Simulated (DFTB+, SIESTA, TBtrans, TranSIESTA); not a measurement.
# Green-function transport: tolanedithiolate between two C chains (relaxed at zero bias, lead layers held), part 2 of 4

Aim: how much does the transmission of tolanedithiolate between two C chains (relaxed at zero bias, lead layers held) hang on the level of theory, and what does each level cost? The current runs along the third cell vector; the first and last atoms are layers of the leads.

SIESTA 5.4.2, TranSIESTA 5.4.2, TBtrans 5.4.2, DFTB+ 25.1 with libNEGF and DFTB+ 25.1; PBE, numerical atomic orbitals (DZP), PseudoDojo norm-conserving files converted to PSML; other levels are named step by step (the session's first sound run).

So far. Step 2 (Relaxing the channel): The path lists 10 of the run's 27 geometries, picked evenly, with step numbers rebuilt afterwards that can be off by one. From the first geometry to the last the energy changes by -1.57 eV. Step 3 (Bulk run of the lead): SIESTA lists orbital radii in bohr. The longest on the lead's atoms, 5.44 bohr, is 2.88 Å, so two such orbitals overlap up to 5.75 Å; the nearest atoms of layers two apart are 8.96 Å apart.

### 4. The junction at zero bias

This step: PBE, numerical atomic orbitals (DZP), PseudoDojo norm-conserving files converted to PSML; open system by non-equilibrium Green functions (TranSIESTA 5.4.2).

System of this step: tolanedithiolate between two C chains as built, then relaxed. The cell holds 40 atoms: 30 C, 2 S and 8 H. Cell: a = 11.603 Å, b = 12.444 Å, c = 34.735 Å, α = 90.0°, β = 90.0°, γ = 90.0°. Regions: left electrode layer, 6 atoms (6 C); scattering region, 28 atoms (18 C, 2 S and 8 H); right electrode layer, 6 atoms (6 C). Vacuum lies along a and b. The structure's axis is c.

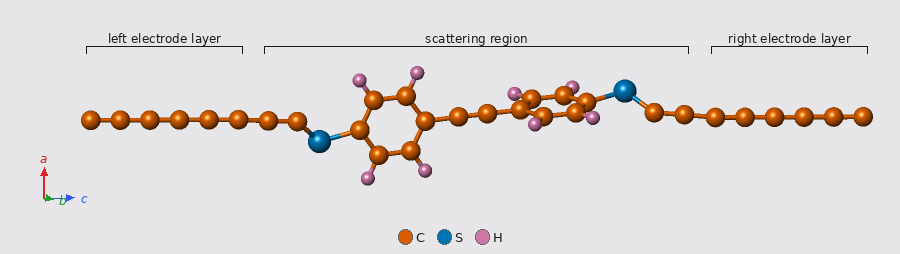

The cell of this step (carbon orange, sulfur blue, hydrogen pink).

Now the junction itself. A periodic cycle gives a start, then the density is found from Green functions with open boundaries, summed on a complex contour that starts below the deepest valence shell.

Contents of DEV.fdf:

```
SystemLabel DEV
NumberOfAtoms 40
NumberOfSpecies 3
%block ChemicalSpeciesLabel
  1 6 C
  2 16 S
  3 1 H
%endblock ChemicalSpeciesLabel
LatticeConstant 1.0 Ang
%block LatticeVectors
  11.602831 0.000000 0.000000
  0.000000 12.444446 0.000000
  0.000000 0.000000 34.734549
%endblock LatticeVectors
AtomicCoordinatesFormat Ang
%block AtomicCoordinatesAndAtomicSpecies
  5.801416 6.222223 0.640000 1
  5.801416 6.222223 1.920000 1
  5.801416 6.222223 3.200000 1
  5.801416 6.222223 4.480000 1
  5.801416 6.222223 5.760000 1
  5.801416 6.222223 7.040000 1
  5.737197 6.065369 8.363747 1
  5.700056 5.917696 9.648187 1
  4.821878 5.037143 10.766266 2
  7.437960 5.831402 12.353727 3
  5.305384 5.300731 12.468972 1
  3.232684 4.751024 12.913222 3
  6.579682 5.600469 13.017801 1
  4.228756 4.985182 13.345381 1
  6.753005 5.591319 14.420076 1
  4.407482 4.971185 14.738790 1
  7.747249 5.817036 14.855626 3
  5.677643 5.282553 15.310389 1
  3.553939 4.727797 15.402054 3
  5.854970 5.299377 16.743465 1
  5.985726 5.335059 17.983887 1
  6.144117 5.353662 19.419236 1
  6.775280 3.254220 19.550773 3
  5.569267 7.450181 19.651068 3
  6.567883 4.183599 20.117068 1
  5.882050 6.531424 20.187008 1
  6.710394 4.198042 21.514900 1
  6.031412 6.552401 21.591969 1
  7.032493 3.279073 22.048832 3
  5.838702 7.488566 22.155113 3
  6.443114 5.374710 22.269300 1
  6.916206 5.137130 23.981040 2
  6.013243 6.013512 25.084124 1
  5.926628 6.122893 26.369491 1
  5.801416 6.222223 27.694549 1
  5.801416 6.222223 28.974549 1
  5.801416 6.222223 30.254549 1
  5.801416 6.222223 31.534549 1
  5.801416 6.222223 32.814549 1
  5.801416 6.222223 34.094549 1
%endblock AtomicCoordinatesAndAtomicSpecies
XC.Functional GGA
XC.Authors PBE
PAO.BasisSize DZP
PAO.EnergyShift 0.01 Ry
PAO.SplitNorm 0.15
Mesh.Cutoff 250 Ry
ElectronicTemperature 300 K
Spin non-polarized
MaxSCFIterations 200
SCF.MustConverge true
SCF.DM.Tolerance 0.002
SCF.H.Tolerance 0.03 eV
TS.SCF.DM.Tolerance 0.0001
TS.SCF.H.Tolerance 2.205e-04 Ry
SCF.Mixer.Method Pulay
SCF.Mixer.Weight 0.1
SCF.Mixer.History 10
WriteMullikenPop 1
%block kgrid.MonkhorstPack
  1 0 0 0.0
  0 1 0 0.0
  0 0 5 0.0
%endblock kgrid.MonkhorstPack
%block TS.Elecs
  Left
  Right
%endblock TS.Elecs
%block TS.Elec.Left
  HS ELEC.TSHS
  DM-init bulk
  chemical-potential Left
  semi-inf-direction -A3
  electrode-position 1
  bulk true
  Eta 0.0001 eV
  Out-of-core true
  tbt.Out-of-core false
%endblock TS.Elec.Left
%block TS.Elec.Right
  HS ELEC.TSHS
  DM-init bulk
  chemical-potential Right
  semi-inf-direction +A3
  electrode-position end -1
  bulk true
  Eta 0.0001 eV
  Out-of-core true
  tbt.Out-of-core false
%endblock TS.Elec.Right
%block TS.ChemPots
  Left
  Right
%endblock TS.ChemPots
%block TS.ChemPot.Left
  mu V/2
  contour.eq
    begin
      C-Left
      T-Left
    end
%endblock TS.ChemPot.Left
%block TS.Contour.C-Left
  part circle
  from -40.0 eV + V/2 to -10 kT + V/2
  points 25
  method g-legendre
%endblock TS.Contour.C-Left
%block TS.Contour.T-Left
  part tail
  from prev to inf
  points 10
  method g-fermi
%endblock TS.Contour.T-Left
%block TS.ChemPot.Right
  mu -V/2
  contour.eq
    begin
      C-Right
      T-Right
    end
%endblock TS.ChemPot.Right
%block TS.Contour.C-Right
  part circle
  from -40.0 eV - V/2 to -10 kT - V/2
  points 25
  method g-legendre
%endblock TS.Contour.C-Right
%block TS.Contour.T-Right
  part tail
  from prev to inf
  points 10
  method g-fermi
%endblock TS.Contour.T-Right
TS.Elecs.Neglect.Principal true
TS.Contours.Eq.Pole 2.5 eV
%block TS.Contours.nEq
  neq
%endblock TS.Contours.nEq
%block TS.Contour.nEq.neq
  part line
  from -|V|/2 - 5 kT to |V|/2 + 5 kT
  delta 0.02 eV
  method mid-rule
%endblock TS.Contour.nEq.neq
SaveElectrostaticPotential true
DM.UseSaveDM true
SolutionMethod transiesta
TS.Voltage 0 eV
TS.SCF.dQ.Converge false
TS.Contours.nEq.Eta 0.005 eV
```

On the command line:

```console
> OMP_NUM_THREADS=1 mpirun -n 2 siesta DEV.fdf > dzp.scf0.out
```

The program printed:

```text
[set-up: chosen lines alone; mixer, timer, moment and ruler lines and repeats of a warning are left out throughout]
                           *  WELCOME TO SIESTA  *
reinit: Reading from file DEV.fdf
reinit: System Label: DEV
# WARNING: This information might be incomplete!
siesta: System type = chain
initatomlists: Number of atoms, orbitals, and projectors:     40   456   316
redata: Spin configuration                          = none
redata: Mesh Cutoff                                 =   250.0000 Ry
redata: Max. number of SCF Iter                     =      200
Total number of electrons:   140.000000
siesta: k-grid: Number of k-points = 3
ts: Voltage                                         =    0.0000 Volts
ts: Electronic temperature                          =  300.000000 K
ts: Solution method                                 =    BTD
ts:           >> Electrodes <<
ts: >> Left
ts:   Semi-infinite direction for electrode         = negative wrt. E3
ts:   Chemical shift                                =    0.000000 eV
ts:   Electronic temperature                        =  300.000000 K
ts:   Bulk H, S in electrode region                 =    T
ts: >> Right
ts:   Semi-infinite direction for electrode         = positive wrt. E3
ts:   Chemical shift                                =    0.000000 eV
ts:   Electronic temperature                        =  300.000000 K
ts:   Bulk H, S in electrode region                 =    T
ts:            >> Residual contour <<
ts:    Number of poles                              =   16
ts:          >> Equilibrium contour <<
 Left principal cell is perfect!
 Right principal cell is perfect!
Attempting to read DM, EDM from TSDE file... Failed...
Attempting to read DM from file... Failed...
transiesta: Initialization run using siesta
InitMesh: MESH = 120 x 120 x 360 = 5184000
InitMesh: Mesh cutoff (required, used) =   250.000   256.988 Ry
[...]
iscf     Eharris(eV)        E_KS(eV)     FreeEng(eV)     dDmax    Ef(eV) dHmax(eV)
   scf:    1    -5599.695920    -5592.803070    -5592.803071  1.940282 -5.720891 13.538255
   scf:    2    -5610.730157    -5605.026679    -5605.026679  0.173064 -5.795685  4.632086
   scf:    3    -5607.639885    -5606.394374    -5606.394375  0.025132 -5.657282  4.079164
   scf:    4    -5609.965988    -5608.793031    -5608.793031  0.069845 -5.019779  1.406865
   scf:    5    -5609.164692    -5609.024277    -5609.024277  0.027812 -4.747929  0.959042
   scf:    6    -5609.120261    -5609.106723    -5609.106723  0.018095 -4.613689  0.411365
   scf:    7    -5609.117798    -5609.116521    -5609.116521  0.004990 -4.620305  0.117626
   scf:    8    -5609.121183    -5609.119210    -5609.119210  0.001213 -4.615705  0.082697
   scf:    9    -5609.120152    -5609.119750    -5609.119750  0.000583 -4.613993  0.043036
   scf:   10    -5609.120348    -5609.120121    -5609.120121  0.001096 -4.619943  0.033611
   scf:   11    -5609.120458    -5609.120307    -5609.120307  0.000695 -4.621856  0.016620
SCF Convergence by DM+H criterion
max |DM_out - DM_in|         :     0.0006947148
max |H_out - H_in|      (eV) :     0.0166201843
SCF cycle converged after 11 iterations
[...]
*  WELCOME TO TRANSIESTA  *
[...]
transiesta: Initializing bulk DM in electrodes.
[...]
transiesta: Charge distribution, target =    140.00000
Total charge                  [Q]  :    139.75567
Device                        [D]  :     90.28015
Left                          [E1] :    22.36469
Left                 / device [C1] :     1.55541
Right                         [E2] :    22.36469
Right                / device [C2] :     1.55542
Other                         [O]  :      1.63531
Excess charge                [dQ]  : -2.44333E-01
ts-q:         D        E1        C1        E2        C2         dQ
ts-q:    99.176    22.365   -11.077    22.365    -7.610 -0.131E+02
[...]
iscf     Eharris(eV)        E_KS(eV)     FreeEng(eV)     dDmax    Ef(eV) dHmax(eV)
ts-scf:    1    -5133.855550    -6222.163233    -6222.163233 27.214298 -4.621856 79.387608
ts-q:    97.745    22.365     1.549    22.365     1.545  0.720E+01
ts-scf:    2    -6333.268237    -6775.417763    -6775.417763 26.190355 -4.621856 54.662788
ts-q:    95.022    22.365     1.553    22.365     1.526  0.447E+01
ts-scf:    3    -6871.135785    -6830.946629    -6830.946629  2.782127 -4.621856 34.016931
ts-q:    93.763    22.365     1.528    22.365     1.525  0.318E+01
ts-scf:    4    -6857.387296    -6846.094608    -6846.094608  1.615949 -4.621856 25.098161
ts-q:    92.293    22.365     1.538    22.365     1.591  0.179E+01
ts-scf:    5    -6850.069710    -6850.782476    -6850.782476  2.085404 -4.621856 14.200151
ts-q:    91.976    22.365     1.554    22.365     1.610  0.150E+01
ts-scf:    6    -6849.269840    -6850.128579    -6850.128579  0.377147 -4.621856 11.949767
[... further lines left out ...]
ts-q:    90.434    22.365     1.524    22.365     1.534 -0.144E+00
ts-scf:   24    -6835.133463    -6835.697145    -6835.697145  0.045952 -4.621856  0.025358
ts-q:    90.436    22.365     1.525    22.365     1.535 -0.140E+00
ts-scf:   25    -6835.806618    -6835.751476    -6835.751476  0.005559 -4.621856  0.055262
ts-q:    90.431    22.365     1.520    22.365     1.535 -0.150E+00
ts-scf:   26    -6835.457084    -6835.605811    -6835.605811  0.010064 -4.621856  0.079364
ts-q:    90.434    22.365     1.524    22.365     1.535 -0.142E+00
ts-scf:   27    -6835.848905    -6835.726484    -6835.726484  0.006860 -4.621856  0.016718
ts-q:    90.433    22.365     1.523    22.365     1.535 -0.144E+00
ts-scf:   28    -6835.661900    -6835.694457    -6835.694457  0.002465 -4.621856  0.016719
ts-q:    90.433    22.365     1.524    22.365     1.535 -0.143E+00
ts-scf:   29    -6835.722842    -6835.708522    -6835.708522  0.001200 -4.621856  0.003678
ts-q:    90.433    22.365     1.524    22.365     1.535 -0.143E+00
ts-scf:   30    -6835.706308    -6835.707444    -6835.707444  0.001761 -4.621856  0.003790
ts-q:    90.433    22.365     1.524    22.365     1.535 -0.143E+00
ts-scf:   31    -6835.711162    -6835.709287    -6835.709287  0.000124 -4.621856  0.001660
ts-q:    90.433    22.365     1.524    22.365     1.535 -0.143E+00
ts-scf:   32    -6835.710653    -6835.709969    -6835.709969  0.000157 -4.621856  0.000360
ts-q:    90.433    22.365     1.524    22.365     1.535 -0.143E+00
ts-scf:   33    -6835.710487    -6835.710233    -6835.710233  0.000336 -4.621856  0.000479
ts-q:    90.433    22.365     1.524    22.365     1.535 -0.143E+00
ts-scf:   34    -6835.711568    -6835.710898    -6835.710898  0.000130 -4.621856  0.000160
ts-q:    90.433    22.365     1.524    22.365     1.535 -0.143E+00
ts-scf:   35    -6835.711206    -6835.711052    -6835.711052  0.000021 -4.621856  0.000143
SCF Convergence by DM+H criterion
max |DM_out - DM_in|         :     0.0000209487
max |H_out - H_in|      (eV) :     0.0001429600
     Q(TS) - Q(dev)          :    -0.1431853478
SCF cycle converged after 35 iterations
[...]
siesta: E_KS(eV) =            -5607.8729
[...]
Max    2.064629    constrained
[...]
Max    2.064629    constrained
[...]
transiesta: Charge distribution, target =    140.00000
Total charge                  [Q]  :    139.85681
Device                        [D]  :     90.43318
Left                          [E1] :    22.36469
Left                 / device [C1] :     1.52386
Right                         [E2] :    22.36469
Right                / device [C2] :     1.53509
Other                         [O]  :      1.63531
Excess charge                [dQ]  : -1.43185E-01
[...]
siesta: Final energy (eV):
siesta:  Band Struct. =   -1801.760378
siesta:       Kinetic =    3607.761003
siesta:       Hartree =   10441.258685
siesta:         Edftu =       0.000000
siesta:       Eso     =       0.000000
siesta:    Ext. field =       0.000000
siesta:         Exch. =   -1800.154262
siesta:         Corr. =    -165.581846
siesta:     Bulk bias =       0.000000
siesta:   Exch.-corr. =   -1965.736108
siesta:  Ion-electron =  -24159.444752
siesta:       Ion-ion =    6468.288313
siesta:       Ekinion =       0.000000
siesta: D3 dispersion =       0.000000
siesta:         Total =   -5607.872860
ts:         E-dN  =       0.000000
ts:     Band Stru =   -1207.424449
ts:       Kinetic =    2317.418376
ts:      Ion-elec =  -24096.940317
ts:         Total =   -6835.711052
siesta:         Fermi =      -4.621856
[...]
WARNING: BASIS_ENTHALPY and BASIS_HARRIS_ENTHALPY files are deprecated. They will be removed in future releases.
[...]
dhscf: Vacuum level (max, mean) =   -0.029153   -0.293642 eV
[...]
Job completed
Job completed
```

The job ended after 3.5 min (2 MPI ranks of Intel Xeon Platinum 8259CL at 2.50GHz (Skylake/Cascade Lake), shared host; peak memory 1.1 GiB).

This step gave:

| Item | Value |
| --- | --- |
| orbitals | 456 |
| excess charge of the open region | -0.143 e |

The open region is not held to a fixed charge; it ends 0.14 electron under neutrality, which is much: levels can be shifted.

### 5. T(E) at 0 V, case PBE, DZP

This step: PBE, numerical atomic orbitals (DZP), PseudoDojo norm-conserving files converted to PSML; open system by non-equilibrium Green functions (TBtrans 5.4.2).

T(E) comes from the Green function of the saved Hamiltonian with both leads attached, energy by energy.

Contents of TBT.fdf:

```
TS.Voltage 0 eV
%block TBT.k
  1 0 0 0.0
  0 1 0 0.0
  0 0 1 0.0
%endblock TBT.k
%block TBT.Contour.line
  from -2.0125 eV to 2.0125 eV
  delta 0.025 eV
  method mid-rule
%endblock TBT.Contour.line
TBT.T.Bulk true
TBT.DOS.Gf true
TBT.T.Eig 3
TBT.Elecs.Eta 0.0001 eV
TBT.DOS.A true
TBT.Current.Orb true
%include DEV.fdf
```

On the command line:

```console
> OMP_NUM_THREADS=1 mpirun -n 2 tbtrans TBT.fdf > dzp.tbt0.out
```

The program printed:

```text
[set-up: chosen lines alone; mixer, timer, moment and ruler lines and repeats of a warning are left out throughout]
                           *  WELCOME TO TBtrans  *
reinit: Reading from file TBT.fdf
reinit: System Label: DEV
tbt: Number of transport k-points = 1
tbt: Electronic temperature (reference)             =  300.0000 K
tbt: No applied bias
tbt:           >> Electrodes <<
tbt: >> Left
tbt:   Chemical shift                               =    0.000000 eV
tbt:   Electronic temperature                       =  300.000000 K
tbt:   Electrode self-energy imaginary Eta          =  0.1000E-03 eV
tbt: >> Right
tbt:   Chemical shift                               =    0.000000 eV
tbt:   Electronic temperature                       =  300.000000 K
tbt:   Electrode self-energy imaginary Eta          =  0.1000E-03 eV
ts:              >> TBtrans contour <<
 Left principal cell is perfect!
 Right principal cell is perfect!
Region (28): [A]-device
  [ 7 -- 34 ]
  [ 1 -- 6 ]
  [ 35 -- 40 ]
Region (4): [TRI] device region
tbt: [memory] sum of electrode and sparse: 3.170 MB
tbt: Estimated file size of DEV.TBT.nc: 28.394 MB
[...]
Currents (ensure entire Fermi function window):
Left -> Right, V [V] / I [A]:  0.00000     V /  0.00000     A
Left -> Right, V [V] / P [W]:  0.00000     V /  0.00000     W
```

The job ended after 11 s (2 MPI ranks; peak memory 0.21 GiB).

This step gave:

```yaml
transmission_at_the_fermi_level: 2.88e-5
open_channels_of_the_lead: 2.000
conductance: 2.89e-5 G₀
thermopower: 2.803 μV/K
```

One spin. The transmission by energy, zero at the Fermi level:

```tsv
energy (eV)	transmission
-2.0000	0.00237
-1.7500	0.00859
-1.6750	0.00985
-1.5000	0.00579
-1.2500	0.00105
-1.0000	2.5e-4
-0.7500	9.3e-5
-0.5000	5.0e-5
-0.2500	3.4e-5
0.0000	2.9e-5
0.2500	2.8e-5
0.5000	3.2e-5
0.7500	4.1e-5
1.0000	6.3e-5
1.2500	1.2e-4
1.5000	3.0e-4
1.7500	0.00151
2.0000	0.0627
```

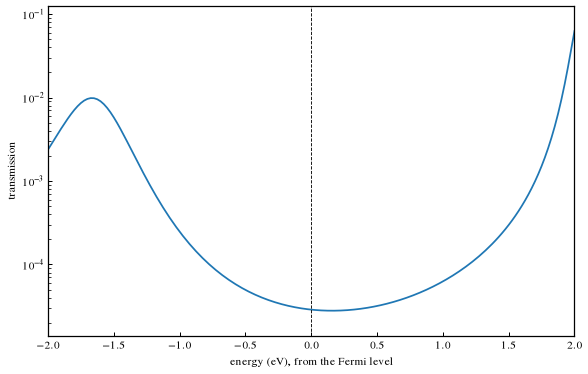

Transmission, plotted against energy.

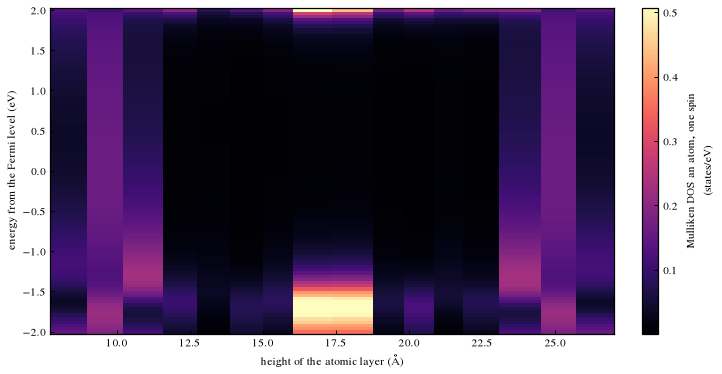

Mulliken DOS an atom, one spin over height of the atomic layer and energy from the Fermi level.

One spin. The open channels of the lead stays at 2.00 for energy from -2 to 2 eV.

One spin; device region. The density of states, device by energy, zero at the Fermi level; read off at these points:

```tsv
energy (eV)	density of states, device (states/eV)
-2.000	2.23
-1.750	3.00
-1.650	3.14
-1.500	2.70
-1.250	1.73
-1.000	1.25
-0.750	1.01
-0.500	0.855
-0.250	0.757
0.000	0.691
0.250	0.648
0.500	0.624
0.750	0.615
1.000	0.623
1.250	0.657
1.500	0.751
1.750	1.11
2.000	5.10
```

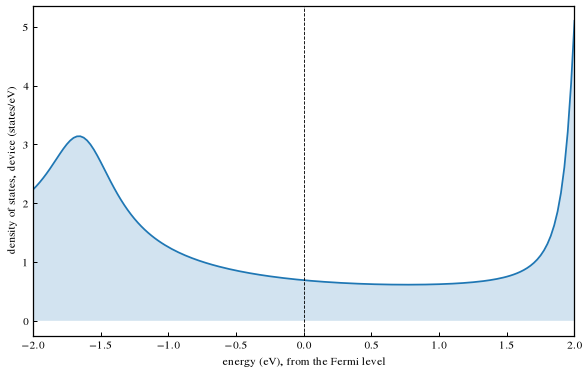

Density of states, device against energy.

Eigenchannel transmission against energy, zero at the Fermi level:

```tsv
energy (eV)	channel 1	channel 2
-2.000	0.00235	2.4e-5
-1.800	0.00708	1.8e-5
-1.600	0.00901	1.5e-5
-1.400	0.00299	1.2e-5
-1.200	7.5e-4	1.1e-5
-1.000	2.4e-4	9.0e-6
-0.800	1.0e-4	7.8e-6
-0.600	5.5e-5	6.8e-6
-0.400	3.6e-5	6.2e-6
-0.200	2.7e-5	5.8e-6
0.000	2.3e-5	5.7e-6
0.200	2.2e-5	5.9e-6
0.400	2.3e-5	6.4e-6
0.600	2.7e-5	7.4e-6
0.800	3.5e-5	9.2e-6
1.000	5.0e-5	1.2e-5
1.200	8.3e-5	1.8e-5
1.400	1.7e-4	2.8e-5
1.600	4.6e-4	4.9e-5
1.800	0.00238	9.6e-5
2.000	0.0626	1.9e-4
```

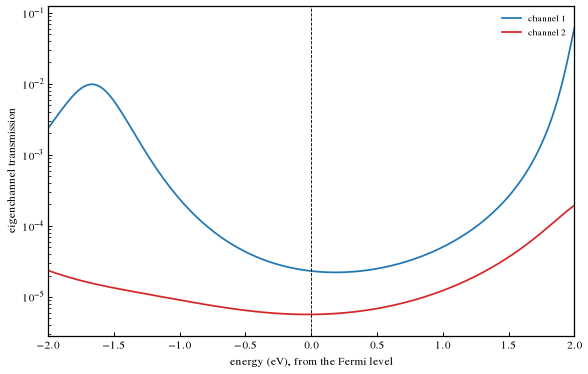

Eigenchannel transmission, plotted against energy.

The conductance is 2.9e-5 G0. The largest eigenchannels at the Fermi level pass 2.3e-5 and 5.7e-6. The thermopower is positive, since T(E) falls through the Fermi level. By hand: With G0 = 2e²/h = 77.48 µS, G = 2.9e-5 × 77.48 µS = 0.00224 µS, a resistance of 447 MΩ. Mott's formula S = −(π²k²T/3e) d ln T/dE has the factor 7.33 µV/K × eV at 300 K; T(−0.05 eV) = 2.94e-5 and T(+0.05 eV) = 2.83e-5 give a slope of -0.377 per eV and S ≈ 2.76 µV/K, against 2.80 from the full integral.

### 6. Self-consistent junction, 0 V

This step: PBE, numerical atomic orbitals (SZ), PseudoDojo norm-conserving files converted to PSML; open system by non-equilibrium Green functions (TranSIESTA 5.4.2).

Changed here: basis SZ. A smaller basis is cheaper as a rule and a larger one more complete; the conductance shows what that is worth. The electrode was run again at this level first.

DEV.fdf: that of step 4 with these lines changed.

```diff
@@ -59,3 +59,3 @@
 XC.Authors PBE
-PAO.BasisSize DZP
+PAO.BasisSize SZ
 PAO.EnergyShift 0.01 Ry
```

On the command line:

```console
> OMP_NUM_THREADS=1 mpirun -n 2 siesta DEV.fdf > szp.scf0.out
```

The program printed:

```text
[...]
initatomlists: Number of atoms, orbitals, and projectors:     40   136   316
siesta: k-grid: Number of k-points = 3
ts: Voltage                                         =    0.0000 Volts
Attempting to read DM, EDM from TSDE file... Failed...
Attempting to read DM from file... Failed...
InitMesh: MESH = 120 x 120 x 360 = 5184000
[...]
iscf     Eharris(eV)        E_KS(eV)     FreeEng(eV)     dDmax    Ef(eV) dHmax(eV)
[...]
ts-scf:    9    -6654.289338    -6654.344267    -6654.344267  0.000543 -7.542290  0.012964
ts-q:    90.471    22.639     1.233    22.639     1.234 -0.424E+00
ts-scf:   10    -6654.276370    -6654.310916    -6654.310916  0.000285 -7.542290  0.006675
ts-q:    90.472    22.639     1.233    22.639     1.234 -0.422E+00
ts-scf:   11    -6654.343531    -6654.326919    -6654.326919  0.000146 -7.542290  0.002271
ts-q:    90.472    22.639     1.233    22.639     1.234 -0.423E+00
ts-scf:   12    -6654.316806    -6654.321944    -6654.321944  0.000042 -7.542290  0.000984
[...]
SCF Convergence by DM+H criterion
max |DM_out - DM_in|         :     0.0000417563
max |H_out - H_in|      (eV) :     0.0009842150
     Q(TS) - Q(dev)          :    -0.4227889145
SCF cycle converged after 12 iterations
Total charge                  [Q]  :    139.57721
Excess charge                [dQ]  : -4.22789E-01
siesta:         Total =   -5546.927015
siesta:         Fermi =      -7.542290
dhscf: Vacuum level (max, mean) =    0.054483   -0.398055 eV
Job completed
```

Elapsed: 65 s, on 2 MPI ranks; peak memory 0.92 GiB.

The run finished with changed settings (basis = "SZ"); it serves as a test.

The cycle met its tolerances with 0.42 electrons missing, so this case is not a sound solution and its transmission is not used. The charge balance is the check that shows it.

The two runs compared:

```tsv
quantity	this run	sound run	difference
orbitals	136	456	-320
excess charge of the open region (e)	-0.423	-0.143	-0.28
```

One result that differs is the excess charge of the open region, -0.423 e against -0.143 e.

(Continued in part 3 of 4.)

[Logs are printed without paths, hosts, clocks, repeated set-up lines and the standing remarks that a program may print on its own settings, such as how far it seeks lower states.]

[Hosts, paths, dates, database ids (printed as entryN), source tags and the programs' standing remarks are cut or masked in the printed files.]

[The hand estimate by Mott's formula is printed only where it lies within 25 % of the full integral.]
